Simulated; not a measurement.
C$_{2}$H$_{5}$FSi: several calculations on one system

**1. Relaxation**

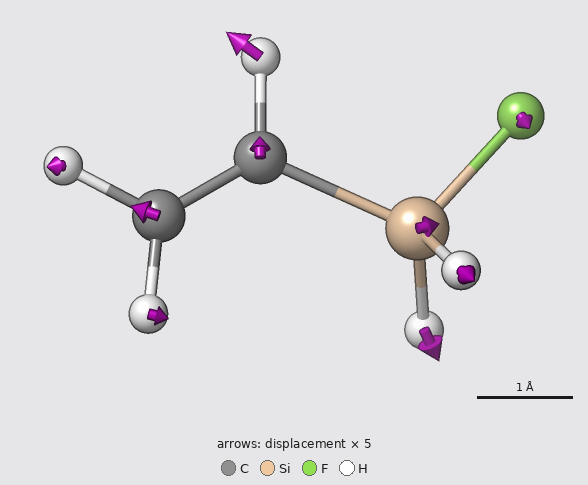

This is a relaxation of C2H5FSi (coarse preliminary run). The starting structure is drawn; purple arrows show the displacements, magnified 5 times. The two geometries are superimposed by the best rigid fit.

A ball-and-stick model, seen at a tilt.

Theory: RKS PBE-D4/def2-SVP. (force threshold 0.03 eV/Å; at most 250 steps)

> Atoms of which element are displaced furthest, and by how much?

Hydrogen: up to 0.091 Å, against 0.066 Å for carbon.

> What happened in the run?

The optimiser took 7 steps. The largest move after the best rigid fit is that of an H atom, 0.091 Å. Largest moves by element: H 0.091 Å, C 0.066 Å, Si 0.052 Å, F 0.040 Å. Some distances before and after: H–Si 1.437 → 1.504 Å, C–C 1.284 → 1.347 Å, C–Si 1.813 → 1.873 Å, F–Si 1.700 → 1.643 Å. Bond angles that change, for instance: C–C–H 128.2° → 122.3°, H–C–H 111.1° → 115.5°, C–C–H 122.7° → 118.4°. The run took about 24 core-seconds on a shared host.

**2. Relaxation**

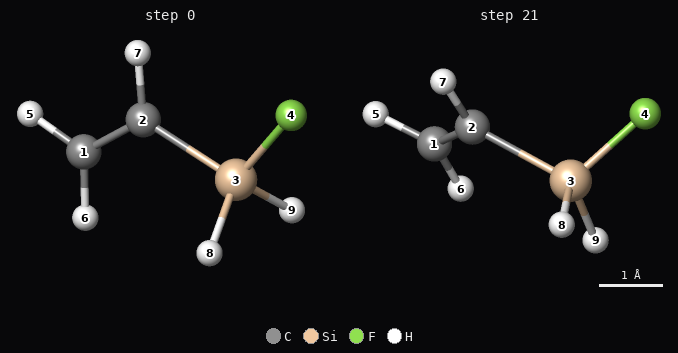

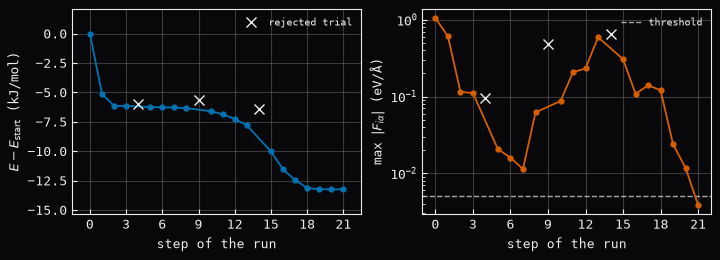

First and last geometry of a relaxation of C2H5FSi, with the history of the run. A ball-and-stick model, seen at a tilt.

All numbers below come from RKS PBE0-D4/def2-TZVP. Set-up: force threshold 0.005 eV/Å; at most 200 steps.

Did the run converge, and what did it change?

It converged. H7 moves most after the best rigid fit: 0.90 Å. By element the largest moves are H 0.90 Å, F 0.75 Å, C 0.28 Å, Si 0.08 Å. Some distances before and after: Si3–F4 1.643 → 1.603 Å, C2–Si3 1.873 → 1.847 Å, Si3–H8 1.504 → 1.484 Å, C1–H6 1.105 → 1.087 Å. Bond angles that change, for instance: C1–C2–Si3 124.8° → 121.5°, Si3–C2–H7 116.8° → 120.0°, C2–Si3–F4 107.7° → 110.4°. Among other motions, groups turn about C2–Si3 by about 60°. The energy falls by 13.2 kJ/mol in 18 accepted moves (21 points after the start). Largest force component: 1.1 eV/Å at the start, 0.0039 eV/Å at the end. The line search rejected the trial steps at points 4, 9, 14 of the run, counted from 0. The run took of the order of 2.9 core-minutes on a shared host.

**3. Scan**

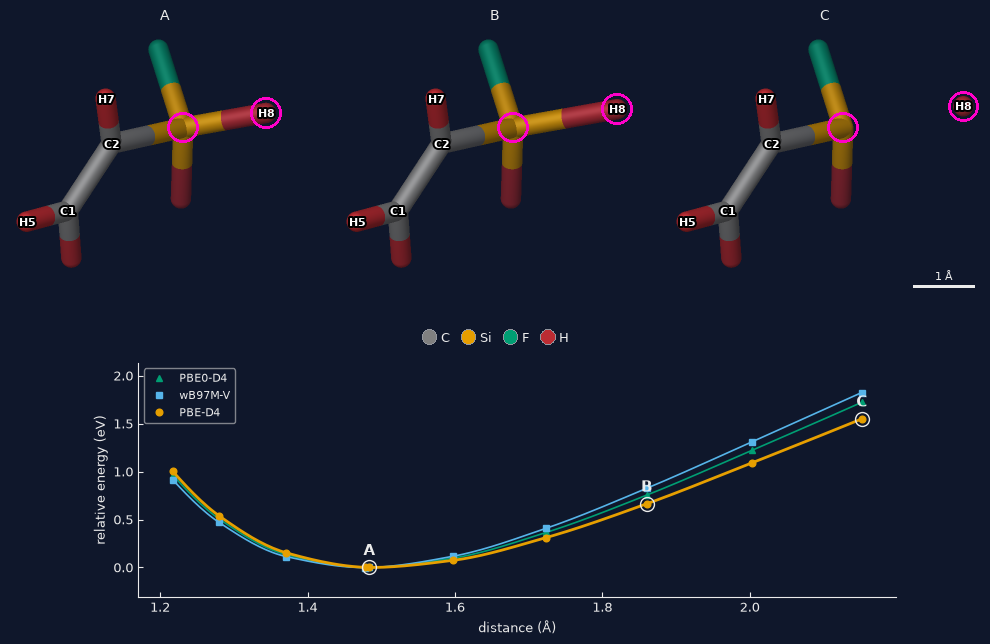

Energy scan for C₂H₅FSi, in which one Si–H bond length is varied, with the rest of the molecule carried along rigidly. The lettered frames are marked on the plot, at the values of PBE-D4. The picture is a stick view, seen from a free direction. The ringed atoms are those of the scanned coordinate.

Single-point energies from the program with PBE-D4, wB97M-V, PBE0-D4 in the def2-TZVPP basis, on geometries moved rigidly from the minimum at PBE0-D4/def2-TZVP. Energies are counted from the PBE0-D4/def2-TZVP minimum geometry at the same level.

> Describe the profile.

With PBE-D4: the lowest computed point lies at the distance 1.484 Å (0.000 eV). At the ends of the scan the energy is 1.005 eV (1.217 Å) and 1.550 eV (2.152 Å). The curvature at the lowest point is about 18 eV/Å² (2.9 mdyn/Å). The well is steeper on the short side, as for any bond. At 2.152 Å the levels give PBE-D4 1.550 eV, PBE0-D4 1.723 eV, wB97M-V 1.825 eV.

The computed points:

Energies in eV.

| distance (Å) | PBE-D4 | wB97M-V | PBE0-D4 |
| --- | --- | --- | --- |
| 1.217 | 1.005 | 0.917 | 0.967 |
| 1.280 | 0.539 | 0.470 | 0.508 |
| 1.371 | 0.154 | 0.114 | 0.135 |
| 1.478 | 0.001 | −0.001 | 0.000 |
| 1.484 | 0.000 | 0.000 | 0.000 |
| 1.597 | 0.074 | 0.117 | 0.097 |
| 1.724 | 0.313 | 0.410 | 0.366 |
| 1.860 | 0.664 | 0.825 | 0.754 |
| 2.003 | 1.092 | 1.310 | 1.222 |
| 2.152 | 1.550 | 1.825 | 1.723 |

**4. Scan**

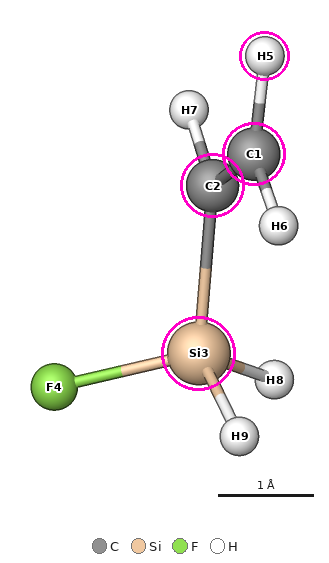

C$_{2}$H$_{5}$FSi: the H5–C1–C2–Si3 dihedral angle is varied, with the rest of the molecule carried along rigidly. The picture shows the minimum geometry. The ringed atoms are those of the scanned coordinate. Style: ball-and-stick. Shown almost along the central bond, with a slight tilt.

Single-point energies from the program with PBE0-D4, PBE-D4, r2SCAN-D4, B3LYP-D4, CCSD(T), wB97M-V in the def2-TZVPP basis, on geometries moved rigidly from the minimum at PBE0-D4/def2-TZVP. Coupled cluster with a frozen core. Energies are counted from the PBE0-D4/def2-TZVP minimum geometry at the same level.

The input:
```yaml
crystal:
  periodic: [false, false, false]
  atoms:
    - {symbol: C, position_ang: [-1.248420, 0.813819, -0.327292]}
    - {symbol: C, position_ang: [-0.280032, 0.447020, 0.509087]}
    - {symbol: Si, position_ang: [0.997689, -0.794455, 0.021450]}
    - {symbol: F, position_ang: [2.460433, -0.140339, 0.069783]}
    - {symbol: H, position_ang: [-2.023224, 1.521602, -0.045794]}
    - {symbol: H, position_ang: [-1.309324, 0.418125, -1.337759]}
    - {symbol: H, position_ang: [-0.268329, 0.876973, 1.509194]}
    - {symbol: H, position_ang: [1.026006, -1.949015, 0.953415]}
    - {symbol: H, position_ang: [0.733702, -1.239928, -1.369183]}
basis:
  gaussian: {orbitals: def2-TZVPP}
hamiltonian: {xc: pbe0, dispersion: d4}
```

**Predict the energy profile (the dihedral: −181.8, −177.2, −157.2, −137.2, −117.2, −97.2, −77.2, −57.2, −37.2, −17.2°).**

Energies in eV.

```csv
dihedral angle (°),PBE0-D4,PBE-D4,r2SCAN-D4,B3LYP-D4,CCSD(T),wB97M-V
−181.8,0.000,0.000,0.000,0.000,0.000,0.000
−177.2,0.011,0.010,0.010,0.010,0.010,0.010
−157.2,0.306,0.293,0.309,0.303,0.298,0.304
−137.2,0.995,0.953,1.008,0.986,0.971,0.990
−117.2,2.052,1.964,2.077,2.034,1.983,2.045
−97.2,3.419,3.269,3.448,3.392,3.170,3.414
−77.2,2.769,2.646,2.807,2.747,2.655,2.768
−57.2,1.530,1.463,1.556,1.517,1.498,1.527
−37.2,0.635,0.608,0.647,0.629,0.627,0.633
−17.2,0.122,0.117,0.125,0.121,0.122,0.122
```

With PBE0-D4: the lowest computed point lies at the dihedral −181.8° (0.000 eV). A local maximum lies at −97.2° (3.419 eV). The highest point, at −97.2°, lies 3.419 eV above the lowest and gives an upper estimate of the barrier to rotation, since the rotor is rigid. At −97.2° the levels give CCSD(T) 3.170 eV, PBE-D4 3.269 eV, B3LYP-D4 3.392 eV, wB97M-V 3.414 eV, PBE0-D4 3.419 eV, r2SCAN-D4 3.448 eV. Closest to CCSD(T) there is PBE-D4. At −157.2° to −17.2° the mean-field solution behind CCSD(T) isn't stable (a lower one of broken symmetry exists), so those energies are less reliable. The T1 diagnostic reaches 0.044, so the single-reference result is less sure there.
